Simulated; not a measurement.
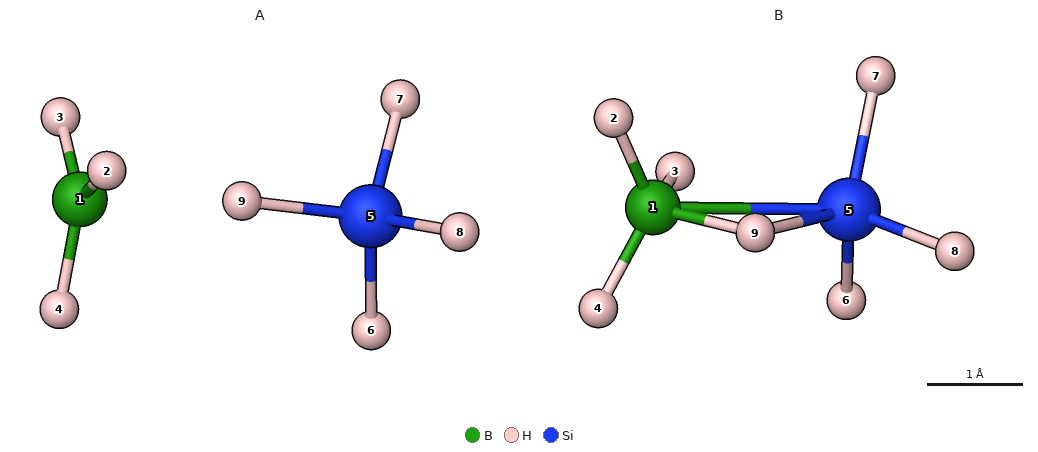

Two geometries of BSiH$_{7}$, drawn at one scale. One is the start of a relaxation, the other its converged end. Style: ball-and-stick. Shown at a tilt.

Theory: RKS PBE0-D4/def2-SVP. (no spin polarisation; force threshold 0.03 eV/Å; at most 50 steps)

Which one is relaxed?

Answer. Structure B is the relaxed one. The run was meant to prepare an end point of a later path (reaction) calculation, from a guessed geometry; whether the relaxed structure still is that end point isn't judged here. After 17 accepted moves (18 points after the start) the energy has fallen by 0.532 eV. The largest force component goes from 0.55 to 0.022 eV/Å. The line search rejected the trial step at point 12 of the run, counted from 0. The atom that moves furthest after the best rigid fit is H3 (1.21 Å). By element the largest moves are H 1.21 Å, B 0.58 Å, Si 0.43 Å. Among the contacts that change: H3–Si5 3.430 → 1.935 Å, B1–Si5 3.134 → 2.169 Å, B1–H9 1.708 → 1.292 Å, Si5–H9 1.489 → 1.671 Å. New bonds form, among them: B1–H9 (1.71 → 1.29 Å), B1–Si5 (3.13 → 2.17 Å). Among the angles between lasting bonds that change: H8–Si5–H9 105.9° → 85.2°, H6–Si5–H9 109.3° → 120.4°, H2–B1–H3 119.6° → 108.6°.

The PBE0-D4/def2-SVP relaxation behind this (9 atoms in its input) took 27 s on one thread of Arm Neoverse V2, with a peak memory of 0.12 GiB. Command: `dft run input.yaml --threads 1 --pin off --max-ram 2048MiB --backend cpu --events-out ev --progress --plain --runs-dir out`. The host was shared, and the program was a development build.
